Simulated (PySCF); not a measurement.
# Localise calculation of CH2BrFO2Si

CH2BrFO2Si, SMILES O=CO[SiH](F)Br, set up with HF/aug-pc-1, RHF, dispersion D3(BJ), sfX2C, ddCOSMO solvent acetone (PySCF 2.14.0).

The geometry comes from this level: PBE0-D4/def2-TZVP.

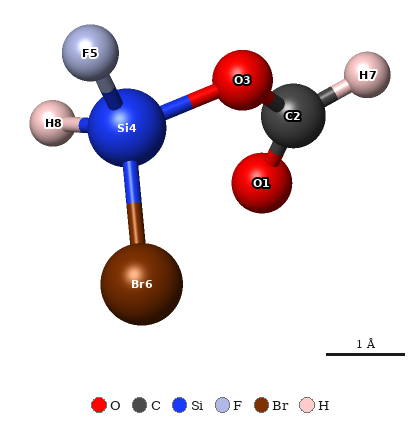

Figure 1. The structure (ball-and-stick view, seen at a tilt; atoms are numbered from 1 in the order of the input). Bond lengths as drawn: Br–Si 2.18 Å, C–H 1.10 Å, C–O 1.19 to 1.34 Å, F–Si 1.58 Å, H–Si 1.47 Å and O–Si 1.67 Å.

**Input file (calc.py)**
```python
import numpy
from pyscf import gto, lo, solvent

system = gto.Mole()
system.atom = '''
O   -0.066700  -1.389300   1.332000
C    0.909900  -0.951300   0.804000
O    0.892600  -0.017800  -0.158000
Si  -0.549900   0.604100  -0.716800
F   -0.103800   1.472000  -1.959100
Br  -1.455900   1.923500   0.767600
H    1.939900  -1.254700   1.034400
H   -1.474000  -0.443600  -1.160000
'''
system.cart = True
system.charge = 0
system.basis = 'aug-pc-1'
system.max_memory = 1860
system.verbose = 3
system.build()

mf = system.RHF()
mf = mf.sfx2c1e()
mf = mf.ddCOSMO()
mf.with_solvent.eps = 20.493  # acetone
mf.disp = 'd3bj'
mf.init_guess = 'mod_huckel'
mf.conv_tol = 1e-07
mf.kernel()

energy = mf.e_tot
print(f'total energy: {energy:.8f} hartree')
occ = mf.mo_coeff[:, 18:system.nelec[0]]
loc = lo.Boys(system, occ).kernel()
r1 = numpy.einsum('xij,ip,jp->px', system.intor('int1e_r'), loc, loc)
spread = numpy.einsum('ij,ip,jp->p', system.intor('int1e_r2'), loc, loc) - (r1 ** 2).sum(1)
centres = r1 * 0.529177
print('orbital  centre (A)  spread (bohr^2)')
for i, (c, s) in enumerate(zip(centres, spread), 1):
    print('%3d %9.4f %9.4f %9.4f %9.4f' % (i, *c, s))
```

Machine: 1 thread of AMD EPYC (Zen 3), 189 GiB of memory available, shared host.

Launched with:
```bash
OMP_NUM_THREADS=1 python calc.py
```

**Output**
```
RuntimeError: Cartesian orbitals for mol and spherical orbitals for auxmol not supported
```

**Outcome**

```json
{"quantity": "outcome", "value": "refused by the program"}
{"quantity": "basis functions", "value": "186"}
```

Settings chosen away from the usual ones: tied set to false; cart set to true; conv set to 1e-07; guess set to mod_huckel (from minao). The program refused the input: “RuntimeError”

Time and hardware: the PySCF run behind this (8 atoms in its input) lasted 23 s of wall time on one thread of AMD EPYC (Zen 3). The machine was shared with other jobs.
